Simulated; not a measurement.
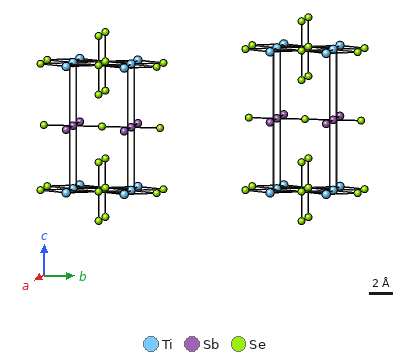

Two geometries of crystalline TiSbSe$_{4}$ (a generated structure, set up in Pmmm) (coarse preliminary run), drawn at one scale. One is the start of a relaxation, the other its converged end. A ball-and-stick model of the cell of the calculation, seen slightly off an axis.

The calculation used DFT PBE, scalar-relativistic, plane waves, PAW. Settings: plane-wave cutoff 420 eV; k-point mesh 6 × 4 × 2; occupations gaussian; smearing width 0.1 eV; collinear spin; cell and atoms relaxed; force threshold 0.04 eV/Å; at most 70 steps.

Question: Which geometry has the lower energy?

Answer: The right one is the relaxed one. The largest moves relative to the cell, 0.29 Å, are those of Se atoms. Ti and Sb stay in place. The volume changes by +8.8 %, with a 2.861 → 2.884 Å (+0.8 %), b 5.240 → 5.066 Å (−3.3 %), c 11.231 → 12.535 Å (+11.6 %). Some distances before and after: Se–Se 3.333 → 3.924 Å, Sb–Se 2.620 → 2.533 Å, Se–Ti 2.985 → 2.915 Å, Sb–Sb 2.861 → 2.884 Å. Bond angles that change, for instance: Se–Ti–Se 122.7° → 120.7°, Ti–Se–Ti 57.3° → 59.3°, Se–Ti–Se 57.3° → 59.3°. The space group stays Pmmm (No. 47). Over 5 accepted moves (6 points after the start) the energy falls by 0.155 eV per cell of the calculation. The largest force component goes from 0.12 to 0.015 eV/Å. The pressure goes from 0.15 to 0.07 GPa. The SCF was repeated once at an unchanged geometry on a basis and grid sized afresh for the cell, which shifted the energy by 3.7 meV per cell of the calculation at most.

Limits of the set-up: layers or molecules are held without a dispersion correction, so their spacing is unreliable.

The PBE cell relaxation behind this (6 atoms in its input) took 10 min of wall time on one thread of AMD EPYC (Zen 3), with a peak memory of 0.74 GiB. Command: `dft run input.yaml --threads 1 --pin off --max-ram 2560MiB --backend cpu --events-out ev --progress --plain --runs-dir out`. The host was shared, and the program was a development build.
